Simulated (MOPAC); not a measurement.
# One shape, several levels: Si4H10 (SiH(SiH3)3)

Wanted: a comparison of 3 runs (PM6, PM6-D3H4, PM7) of Si4H10 (SiH(SiH3)3). 

The calculation is run with MOPAC 23.2.5.

4 further runs of the same task are left out: 1 that didn't finish, 3 set aside as unsound or not needed.

## Step 1: Starting point

The species is Si4H10 (14 atoms), meant as a singlet with charge 0. SMILES: `[H][Si]([SiH3])([SiH3])[SiH3]`. The shape is that of a GFN2-xTB optimisation.

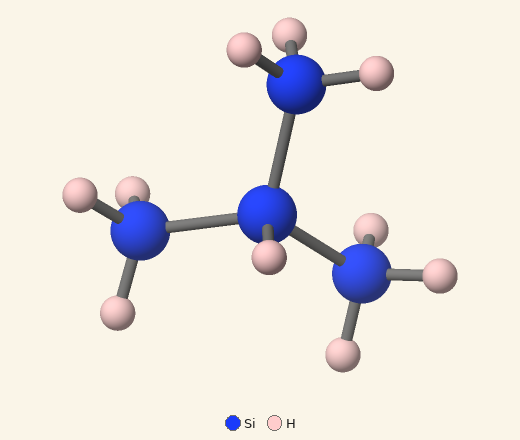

Viewed from a chosen angle; silicon blue, hydrogen pink.

## Step 2: Energy and forces at PM6 (run 1)

The input, calc.mop:

```
PM6 1SCF BONDS GRADIENTS DISP AUX(PRECISION=6) THREADS=1
SiH(SiH3)3, PM6

Si     0.004840 1     0.003800 1     0.553190 1
H      0.013060 1     0.012580 1     2.036590 1
Si     2.238730 1    -0.001550 1    -0.100680 1
H      2.963300 1    -1.202460 1     0.321730 1
H      2.999760 1     1.138060 1     0.416450 1
H      2.350970 1     0.056570 1    -1.560690 1
Si    -1.120030 1     1.936910 1    -0.092240 1
H     -0.401410 1     3.167290 1     0.247860 1
H     -2.452210 1     2.064110 1     0.503560 1
H     -1.315330 1     1.962260 1    -1.544550 1
Si    -1.119430 1    -1.936730 1    -0.070170 1
H     -0.539900 1    -3.155660 1     0.498800 1
H     -1.089810 1    -2.107580 1    -1.525490 1
H     -2.532520 1    -1.937600 1     0.315640 1
```

Run with:

```bash
$ mopac calc.mop
```

calc.out:

```text
MOPAC v23.2.5
PM6 CALCULATION RESULTS
[...]
           Empirical Formula: H10 Si4  =    14 atoms
      MOLECULAR POINT GROUP   :   C3
[...]
     SCF FIELD WAS ACHIEVED
[...]
                              SUM =         31.68212 KCAL/MOL = FINAL HEAT OF FORMATION
          TOTAL ENERGY            =       -426.20329 EV
          ELECTRONIC ENERGY       =      -1600.22911 EV
          CORE-CORE REPULSION     =       1174.02582 EV
          COSMO AREA              =        187.13 SQUARE ANGSTROMS
          COSMO VOLUME            =        199.09 CUBIC ANGSTROMS
          GRADIENT NORM           =         79.93863          =       21.36450 PER ATOM
          IONIZATION POTENTIAL    =          9.024876 EV
          HOMO LUMO ENERGIES (EV) =         -9.025 -1.136
          NO. OF FILLED LEVELS    =         13
          MOLECULAR WEIGHT        =        122.4210         POINT GROUP:  C3
[...]
 DIPOLE           X         Y         Z       TOTAL
 POINT-CHG.     0.003    -0.001    -0.094     0.094
 HYBRID         0.006     0.003     0.414     0.414
 SUM            0.009     0.003     0.320     0.320
[...]
 * JOB ENDED NORMALLY *
[...]
```

Run time: 0.06 s. Hardware: 1 thread of Arm Neoverse N1, shared host.

## Step 3: Energy and forces at PM6-D3H4 (run 2)

The input, input.mop:

```
PM6-D3H4 1SCF BONDS GRADIENTS DISP THREADS=1 AUX(PRECISION=6)
H10Si4 charge 0

Si     0.004840 1     0.003800 1     0.553190 1
H      0.013060 1     0.012580 1     2.036590 1
Si     2.238730 1    -0.001550 1    -0.100680 1
H      2.963300 1    -1.202460 1     0.321730 1
H      2.999760 1     1.138060 1     0.416450 1
H      2.350970 1     0.056570 1    -1.560690 1
Si    -1.120030 1     1.936910 1    -0.092240 1
H     -0.401410 1     3.167290 1     0.247860 1
H     -2.452210 1     2.064110 1     0.503560 1
H     -1.315330 1     1.962260 1    -1.544550 1
Si    -1.119430 1    -1.936730 1    -0.070170 1
H     -0.539900 1    -3.155660 1     0.498800 1
H     -1.089810 1    -2.107580 1    -1.525490 1
H     -2.532520 1    -1.937600 1     0.315640 1
```

Run with:

```bash
$ mopac input.mop
```

input.out:

```text
MOPAC v23.2.5
PM6-D3H4 CALCULATION RESULTS
[...]
           Empirical Formula: H10 Si4  =    14 atoms
      MOLECULAR POINT GROUP   :   C3
[...]
     SCF FIELD WAS ACHIEVED
[...]
                              SUM =         32.00454 KCAL/MOL = FINAL HEAT OF FORMATION
          TOTAL ENERGY            =       -426.20329 EV
          ELECTRONIC ENERGY       =      -1600.22911 EV
          CORE-CORE REPULSION     =       1174.02582 EV
          COSMO AREA              =        187.13 SQUARE ANGSTROMS
          COSMO VOLUME            =        199.09 CUBIC ANGSTROMS
          GRADIENT NORM           =         82.19254          =       21.96688 PER ATOM
          IONIZATION POTENTIAL    =          9.024876 EV
          HOMO LUMO ENERGIES (EV) =         -9.025 -1.136
          NO. OF FILLED LEVELS    =         13
          MOLECULAR WEIGHT        =        122.4210         POINT GROUP:  C3
[...]
 DIPOLE           X         Y         Z       TOTAL
 POINT-CHG.     0.003    -0.001    -0.094     0.094
 HYBRID         0.006     0.003     0.414     0.414
 SUM            0.009     0.003     0.320     0.320
[...]
 * JOB ENDED NORMALLY *
[...]
```

It took 0.06 s on 1 thread of Arm Neoverse N1, shared host.

## Step 4: Energy and forces at PM7 (run 3)

The input, job.mop:

```
PM7 1SCF DISP GRADIENTS BONDS AUX(PRECISION=9) THREADS=1
SiH(SiH3)3, PM7

Si 0.004840 1 0.003800 1 0.553190 1
H 0.013060 1 0.012580 1 2.036590 1
Si 2.238730 1 -0.001550 1 -0.100680 1
H 2.963300 1 -1.202460 1 0.321730 1
H 2.999760 1 1.138060 1 0.416450 1
H 2.350970 1 0.056570 1 -1.560690 1
Si -1.120030 1 1.936910 1 -0.092240 1
H -0.401410 1 3.167290 1 0.247860 1
H -2.452210 1 2.064110 1 0.503560 1
H -1.315330 1 1.962260 1 -1.544550 1
Si -1.119430 1 -1.936730 1 -0.070170 1
H -0.539900 1 -3.155660 1 0.498800 1
H -1.089810 1 -2.107580 1 -1.525490 1
H -2.532520 1 -1.937600 1 0.315640 1
```

Run with:

```bash
$ mopac job.mop
```

job.out:

```text
MOPAC v23.2.5
PM7 CALCULATION RESULTS
[...]
           Empirical Formula: H10 Si4  =    14 atoms
      MOLECULAR POINT GROUP   :   C3
[...]
     SCF FIELD WAS ACHIEVED
[...]
                              SUM =         36.46646 KCAL/MOL = FINAL HEAT OF FORMATION
          TOTAL ENERGY            =       -538.45331 EV
          ELECTRONIC ENERGY       =      -1867.60480 EV
          CORE-CORE REPULSION     =       1329.15149 EV
          COSMO AREA              =        187.13 SQUARE ANGSTROMS
          COSMO VOLUME            =        199.09 CUBIC ANGSTROMS
          GRADIENT NORM           =         38.72666          =       10.35013 PER ATOM
          IONIZATION POTENTIAL    =         10.596796 EV
          HOMO LUMO ENERGIES (EV) =        -10.597 -0.008
          NO. OF FILLED LEVELS    =         13
          MOLECULAR WEIGHT        =        122.4210         POINT GROUP:  C3
[...]
 DIPOLE           X         Y         Z       TOTAL
 POINT-CHG.    -0.004    -0.001    -0.135     0.135
 HYBRID         0.006     0.002     0.219     0.219
 SUM            0.002     0.001     0.084     0.084
[...]
 * JOB ENDED NORMALLY *
[...]
```

Run time: 0.06 s. Hardware: 1 thread of Arm Neoverse N1, shared host.

## Step 5: The series

| run | level | heat of formation (kcal/mol) | dipole moment (D) | HOMO energy (eV) | LUMO energy (eV) | wall time |
| --- | --- | --- | --- | --- | --- | --- |
| 1 | PM6 | 31.68 | 0.32 | -9.03 | -1.14 | 0.06 s |
| 2 | PM6-D3H4 | 32.00 | 0.32 | -9.03 | -1.14 | 0.06 s |
| 3 | PM7 | 36.47 | 0.08 | -10.60 | -0.01 | 0.06 s |

## Step 6: Results

```
                                        quantity          value
                             run 3: total energy   -19.78779 Eh
                            run 3: dipole moment         0.08 D
                              run 3: HOMO energy      -10.60 eV
                              run 3: LUMO energy       -0.01 eV
                            run 3: HOMO–LUMO gap       10.59 eV
                        run 3: dispersion energy   -1.22 kJ/mol
run 3: heat of formation at this unrelaxed shape  36.5 kcal/mol
                 run 3: largest force on an atom     0.884 eV/Å
```

**Reading.** The dipole moment (its size) runs from 0.08 D (PM7) to 0.32 D (PM6). The HOMO–LUMO gap runs from 7.89 eV (PM6) to 10.59 eV (PM7). Force-field and semi-empirical energies have zeros of their own, so their totals don't compare. All runs together took 0.18 s, the longest 0.06 s.
